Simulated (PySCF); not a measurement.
## Geometry relaxation of SiNH3

SiNH3, computed with RKS PBE0-D4/def2-TZVP, density fitting (PySCF 2.14.0).

The geometry is a transition state displaced along its imaginary mode. The reaction was set up to form H1–Si3 and to break H1–N2 (atoms counted from 1 in the order of the input); sticks are drawn by distance alone.

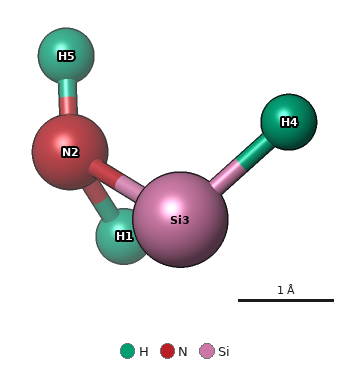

**Figure 1.** The structure as given in the input (ball-and-stick view, seen at a tilt; atoms are numbered from 1 in the order of the input).

### Summary

```json
{"quantity": "outcome", "value": "converged"}
{"quantity": "total energy", "value": "−9411.6840 eV"}
{"quantity": "largest force (length of the vector) at the end", "value": "0.006 eV/Å"}
{"quantity": "hardware", "value": "4 threads of Oxide Virtual Turin-like, 27 GiB of memory available, shared host"}
{"quantity": "wall time", "value": "60 s (CPU time 3.5 min)"}
{"quantity": "peak memory", "value": "0.84 GiB"}
```

### The input
```python
import json, numpy as np
from pyscf import gto, scf, dft, mp, cc
EV, BOHR = 27.211386245988, 0.529177210903
mol = gto.M(atom="""
H -0.590475 -1.047802 -0.175099
N 0.282718 -0.605788 0.520032
Si 0.309330 0.167951 -1.005882
H -0.156030 1.630412 -0.800691
H 0.154457 -0.144773 1.461540
""", basis="def2-tzvp", charge=0, spin=0, max_memory=7225, verbose=0)
def mean_field(mol, dm=None):
    mf = dft.RKS(mol, xc="pbe0").density_fit()
    mf.conv_tol = 1e-9; mf.grids.level = 4
    mf.kernel(dm0=dm)
    if not mf.converged: mf = mf.newton().run(mf.mo_coeff, mf.mo_occ)
    assert mf.converged
    return mf
def d4(mol):
    from pyscf.dispersion.dftd4 import DFTD4Dispersion
    real = gto.M(atom=[(mol.atom_pure_symbol(i), mol.atom_coord(i)) for i in range(5)], unit='B', charge=mol.charge, spin=None, basis='def2-svp', verbose=0)
    r = DFTD4Dispersion(real, xc="pbe0", atm=True).get_dispersion(grad=True); return r["energy"], r["gradient"]
def energy_and_gradient(mol, dm=None):
    mf = mean_field(mol, dm); e, g = d4(mol)
    return mf, (mf.e_tot + e) * EV, (mf.nuc_grad_method().kernel()[:5] + g) * EV / BOHR
out = {}
# rational-function steps on a BFGS-updated Hessian; the first Hessian (eV/A^2) comes from GFN2-xTB
H = np.load("h0.npy"); x = mol.atom_coords(unit="A").ravel(); dm = old = None; trust = 0.2; steps = []
for it in range(90):
    mol.set_geom_(x.reshape(-1, 3), unit="A"); mf, e, g = energy_and_gradient(mol, dm); g = g.ravel(); dm = mf.make_rdm1()
    print(f"relax step {it + 1}: E = {e:.6f} eV, largest force component {abs(g).max():.4f} eV/A", flush=True); steps.append([e, x.reshape(-1, 3).tolist(), (-g).reshape(-1, 3).tolist()])
    if abs(g).max() < 0.008: out['converged'] = True; break
    if old is not None:
        s, z = x - old[0], g - old[1]
        if s @ z > 1e-8: H = H + np.outer(z, z) / (s @ z) - np.outer(H @ s, H @ s) / (s @ H @ s)
        trust = max(0.03, trust / 2) if e > old[2] + 1e-4 else min(0.35, trust * 1.3)
    w, V = np.linalg.eigh(H); w = np.maximum(abs(w), 0.08); f = V.T @ g; M = np.diag(np.append(w, 0.0)); M[-1, :-1] = M[:-1, -1] = f
    dx = V @ (-f / (w - np.linalg.eigvalsh(M)[0])); big = np.linalg.norm(dx.reshape(-1, 3), axis=1).max(); dx *= min(1, trust / big)
    old = (x, g, e); x = x + dx
out.update(energy=e, forces=steps[-1][2], positions=steps[-1][1], steps=steps)
out['s2'] = mf.spin_square()[0]; out['nelec'] = mol.nelec
print(f"Total energy {out['energy']:.6f} eV, <S^2> {out['s2']:.4f}")
json.dump(out, open("out.json", "w"), default=float)
```

Launched with:
```bash
OMP_NUM_THREADS=4 python run.py
```

### What the program printed
```
relax step 1: E = -9409.728594 eV, largest force component 3.0718 eV/A
relax step 2: E = -9410.479888 eV, largest force component 2.3138 eV/A
relax step 3: E = -9411.052920 eV, largest force component 1.4374 eV/A
relax step 4: E = -9411.138089 eV, largest force component 3.3292 eV/A
relax step 5: E = -9411.286238 eV, largest force component 2.2565 eV/A
relax step 6: E = -9411.253723 eV, largest force component 2.6015 eV/A
relax step 7: E = -9411.519642 eV, largest force component 1.4343 eV/A
relax step 8: E = -9411.595524 eV, largest force component 1.1374 eV/A
relax step 9: E = -9411.508022 eV, largest force component 1.1159 eV/A
relax step 10: E = -9411.621515 eV, largest force component 0.7487 eV/A
relax step 11: E = -9411.574299 eV, largest force component 2.1685 eV/A
relax step 12: E = -9411.674658 eV, largest force component 0.5088 eV/A
relax step 13: E = -9411.666755 eV, largest force component 0.6804 eV/A
relax step 14: E = -9411.679337 eV, largest force component 0.2143 eV/A
relax step 15: E = -9411.678970 eV, largest force component 0.1811 eV/A
relax step 16: E = -9411.683552 eV, largest force component 0.0932 eV/A
relax step 17: E = -9411.683847 eV, largest force component 0.1091 eV/A
relax step 18: E = -9411.684029 eV, largest force component 0.0111 eV/A
relax step 19: E = -9411.684049 eV, largest force component 0.0053 eV/A
```

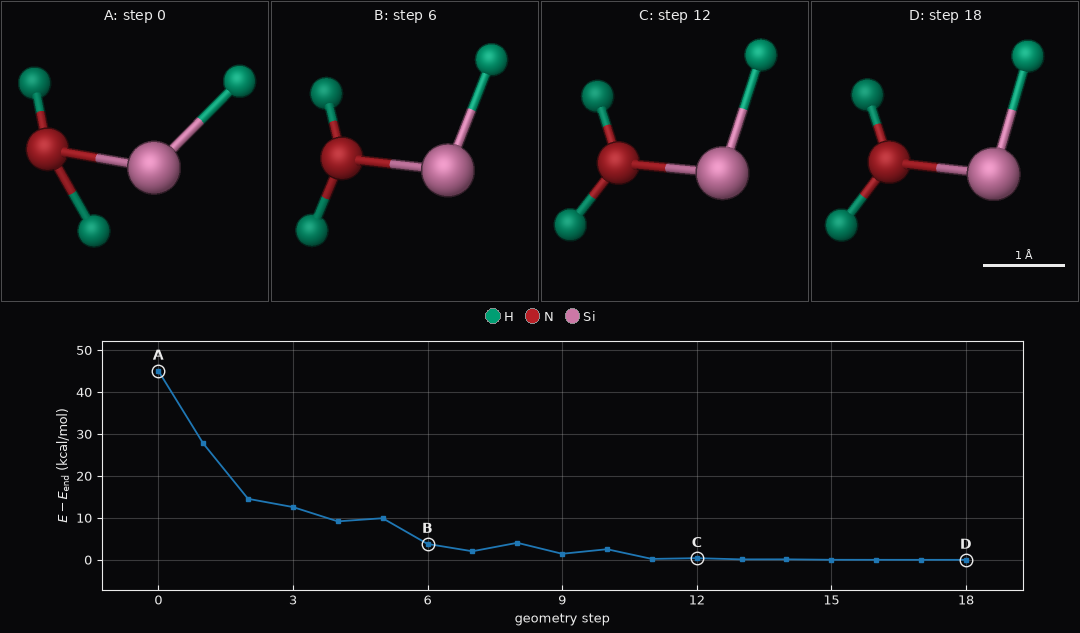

**Figure 2.** Frames of the relaxation (ball-and-stick view, seen at a tilt) above the curves, on which the letters mark them (the first geometry is step 0 here and step 1 in the log).

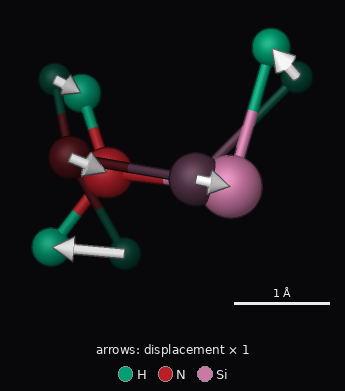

**Figure 3.** Start (faint) and end (solid) with the displacements as white arrows, at true length (ball-and-stick view, seen at a tilt). The two geometries are laid on each other by the best rigid fit. Over 18 geometry steps the energy falls by 45.1 kcal/mol. Largest force component: 3.1 eV/Å at the start, 0.0053 eV/Å at the end. The largest move after the best rigid fit is that of H1, 0.78 Å. By element the largest moves are H 0.78 Å, N 0.44 Å, Si 0.38 Å. Distances before and after: H1–N2 1.200 → 1.008 Å, N2–H5 1.056 → 1.008 Å, Si3–H4 1.548 → 1.532 Å. Among the angles that change: H1–N2–Si3 70.2° → 121.7°, H1–N2–H5 126.1° → 112.0°, N2–Si3–H4 107.7° → 94.1°. (Atoms are counted from 1 in the order of the input.)

```
Total energy -9411.684049 eV, <S^2> 0.0000
```

### Trajectory as extended XYZ (Å, eV, eV/Å), 19 frames, from step=1 to step=19
```
5
Properties=species:S:1:pos:R:3:forces:R:3 step=1 energy=-9409.72859
H    -0.5905   -1.0478   -0.1751    1.1596   0.0514   3.0718
N     0.2827   -0.6058    0.5200   -1.1490  -0.2035  -0.8991
Si    0.3093    0.1680   -1.0059    0.5059   0.9542  -0.9777
H    -0.1560    1.6304   -0.8007    0.2523  -0.0171   0.2573
H     0.1545   -0.1448    1.4615   -0.7687  -0.7849  -1.4521
5
Properties=species:S:1:pos:R:3:forces:R:3 step=2 energy=-9410.47989
H    -0.5123   -1.0875    0.0046   -1.7080  -2.1426   0.7972
N     0.2310   -0.6156    0.4536    1.4877   2.3138   0.9202
Si    0.3019    0.2203   -1.0733    0.3238   0.3489  -0.5238
H    -0.1132    1.6613   -0.7849    0.3268   0.2753   0.3651
H     0.0926   -0.1784    1.3999   -0.4305  -0.7954  -1.5585
5
Properties=species:S:1:pos:R:3:forces:R:3 step=3 energy=-9411.05292
H    -0.4695   -1.2661    0.1888    1.0774  -0.0958   0.8371
N     0.2593   -0.5550    0.4114   -1.4374   0.0721  -0.8680
Si    0.1971    0.2505   -1.1492   -0.0101  -0.0805   0.1769
H    -0.0660    1.7128   -0.7782    0.3559   0.1185   0.2728
H     0.0791   -0.1422    1.3272    0.0142  -0.0143  -0.4187
5
Properties=species:S:1:pos:R:3:forces:R:3 step=4 energy=-9411.13809
H    -0.3645   -1.5305    0.3063    2.0192   3.3292   0.0782
N     0.1324   -0.5016    0.3532   -2.2902  -3.3159  -1.5147
Si    0.1159    0.3092   -1.1999    0.1513   0.5184   0.8546
H     0.2323    1.8525   -0.7025   -0.0022  -1.1019  -0.0602
H    -0.1162   -0.1298    1.2429    0.1220   0.5702   0.6423
5
Properties=species:S:1:pos:R:3:forces:R:3 step=5 energy=-9411.28624
H    -0.5550   -1.3655    0.2035   -0.8945  -2.2565  -0.5256
N     0.0285   -0.6011    0.3050    0.8052   2.1467  -1.7605
Si    0.2592    0.3400   -1.1717    0.0011   0.5300   1.1741
H     0.4429    1.8531   -0.5245   -0.0161  -1.3581  -0.2511
H    -0.1759   -0.2266    1.1879    0.1045   0.9381   1.3632
5
Properties=species:S:1:pos:R:3:forces:R:3 step=6 energy=-9411.25372
H    -0.4305   -1.3745    0.1515   -0.0844  -1.0482   0.4640
N     0.0465   -0.5312    0.3656    0.0330   1.9873  -0.4118
Si    0.4423    0.3328   -1.1113    0.0706  -2.6015  -0.3448
H     0.1962    1.6307   -0.6350   -0.0700   2.2957   1.0502
H    -0.2545   -0.0579    1.2295    0.0505  -0.6331  -0.7577
5
Properties=species:S:1:pos:R:3:forces:R:3 step=7 energy=-9411.51964
H    -0.4497   -1.4547    0.1749    1.1578   1.4343   0.4039
N     0.0121   -0.5111    0.2849   -1.4164  -1.1708   0.2693
Si    0.3426    0.3560   -1.1549   -0.1104  -0.3722  -0.2393
H     0.2875    1.7091   -0.5078    0.2458   0.4494   0.2633
H    -0.1927   -0.0991    1.2032    0.1230  -0.3408  -0.6969
5
Properties=species:S:1:pos:R:3:forces:R:3 step=8 energy=-9411.59552
H    -0.5310   -1.4472    0.2095    0.8123   1.1374   0.2840
N    -0.0781   -0.5117    0.2933   -0.7907  -0.7268  -0.7825
Si    0.3605    0.3072   -1.1678   -0.1016   0.1310   0.5621
H     0.5144    1.7233   -0.5156    0.0485  -0.4678  -0.0779
H    -0.2663   -0.0718    1.1816    0.0315  -0.0734   0.0138
5
Properties=species:S:1:pos:R:3:forces:R:3 step=9 energy=-9411.50802
H    -0.5612   -1.3846    0.2643    0.0798  -0.8833  -0.5770
N    -0.0463   -0.5350    0.1830   -0.5004  -0.1157   1.0091
Si    0.2326    0.3679   -1.2090    0.0449   1.1159  -0.1226
H     0.4090    1.7073   -0.3491    0.2002  -0.6221  -0.5844
H    -0.0349   -0.1545    1.1091    0.1755   0.5050   0.2749
5
Properties=species:S:1:pos:R:3:forces:R:3 step=10 energy=-9411.62152
H    -0.5280   -1.4206    0.2128    0.0986  -0.6211  -0.3633
N    -0.0947   -0.5213    0.2187   -0.1987   0.1527  -0.3015
Si    0.3218    0.3757   -1.1719   -0.0556   0.2406   0.0438
H     0.4807    1.7148   -0.3945    0.1186  -0.3165  -0.1275
H    -0.1807   -0.1473    1.1327    0.0370   0.5446   0.7487
5
Properties=species:S:1:pos:R:3:forces:R:3 step=11 energy=-9411.57430
H    -0.5193   -1.4936    0.1553    0.6521   2.1685   0.4065
N    -0.1863   -0.4832    0.2430   -0.7254  -1.1711   0.5101
Si    0.3534    0.3541   -1.1539    0.0607   0.0298   0.1940
H     0.6680    1.6918   -0.4309   -0.1363  -0.2752  -0.0252
H    -0.3177   -0.0665    1.1857    0.1491  -0.7521  -1.0853
5
Properties=species:S:1:pos:R:3:forces:R:3 step=12 energy=-9411.67466
H    -0.5402   -1.4219    0.1940    0.0941   0.0192   0.1501
N    -0.1737   -0.4834    0.2520   -0.0035   0.1507  -0.5088
Si    0.3837    0.3177   -1.1628   -0.1045  -0.0635   0.2827
H     0.6115    1.6559   -0.4441    0.0486  -0.0577  -0.0190
H    -0.2830   -0.0652    1.1602   -0.0345  -0.0488   0.0952
5
Properties=species:S:1:pos:R:3:forces:R:3 step=13 energy=-9411.66676
H    -0.5739   -1.4226    0.2268    0.1596   0.1133  -0.2747
N    -0.1938   -0.4845    0.2226   -0.2591  -0.1280   0.6804
Si    0.3304    0.3417   -1.1629    0.1087   0.2044  -0.3390
H     0.6685    1.6729   -0.4449   -0.0669  -0.2819   0.0222
H    -0.2308   -0.1066    1.1593    0.0580   0.0923  -0.0889
5
Properties=species:S:1:pos:R:3:forces:R:3 step=14 energy=-9411.67934
H    -0.5297   -1.4323    0.1837    0.1068   0.1080  -0.1490
N    -0.1942   -0.4788    0.2235   -0.1079  -0.1984  -0.1344
Si    0.3719    0.3604   -1.1546   -0.0298  -0.0939   0.0211
H     0.6447    1.6683   -0.4047   -0.0103  -0.0286   0.0483
H    -0.2910   -0.1170    1.1539    0.0413   0.2128   0.2143
5
Properties=species:S:1:pos:R:3:forces:R:3 step=15 energy=-9411.67897
H    -0.5506   -1.4139    0.2128    0.0244   0.0078   0.1811
N    -0.1933   -0.4718    0.2505   -0.0544   0.0773  -0.0759
Si    0.3609    0.2969   -1.1658    0.0501   0.1329  -0.0364
H     0.6500    1.6283   -0.4543    0.0195  -0.0513  -0.0455
H    -0.2644   -0.0405    1.1600   -0.0396  -0.1669  -0.0230
5
Properties=species:S:1:pos:R:3:forces:R:3 step=16 energy=-9411.68355
H    -0.5434   -1.4211    0.1958    0.0163  -0.0075   0.0329
N    -0.2054   -0.4722    0.2362   -0.0017   0.0666  -0.0932
Si    0.3756    0.3253   -1.1599   -0.0196  -0.0205   0.0589
H     0.6621    1.6407   -0.4264    0.0042  -0.0166   0.0018
H    -0.2852   -0.0753    1.1594    0.0008  -0.0221  -0.0001
5
Properties=species:S:1:pos:R:3:forces:R:3 step=17 energy=-9411.68385
H    -0.5399   -1.4232    0.1977    0.0335   0.0620  -0.0088
N    -0.2083   -0.4700    0.2319   -0.0525  -0.1091  -0.0332
Si    0.3703    0.3302   -1.1592    0.0109   0.0039  -0.0267
H     0.6633    1.6384   -0.4183    0.0032   0.0072   0.0040
H    -0.2812   -0.0806    1.1571    0.0049   0.0358   0.0651
5
Properties=species:S:1:pos:R:3:forces:R:3 step=18 energy=-9411.68403
H    -0.5442   -1.4219    0.1982    0.0043   0.0017  -0.0110
N    -0.2142   -0.4697    0.2318   -0.0021   0.0063   0.0007
Si    0.3738    0.3283   -1.1586   -0.0050  -0.0111   0.0111
H     0.6720    1.6358   -0.4172   -0.0017  -0.0028   0.0020
H    -0.2829   -0.0801    1.1589    0.0045   0.0057  -0.0026
5
Properties=species:S:1:pos:R:3:forces:R:3 step=19 energy=-9411.68405
H    -0.5447   -1.4215    0.1997    0.0002  -0.0020  -0.0003
N    -0.2148   -0.4694    0.2334   -0.0001   0.0053  -0.0034
Si    0.3734    0.3257   -1.1580   -0.0011  -0.0037   0.0031
H     0.6724    1.6338   -0.4183   -0.0002   0.0006   0.0009
H    -0.2824   -0.0782    1.1600    0.0012  -0.0003   0.0000
```
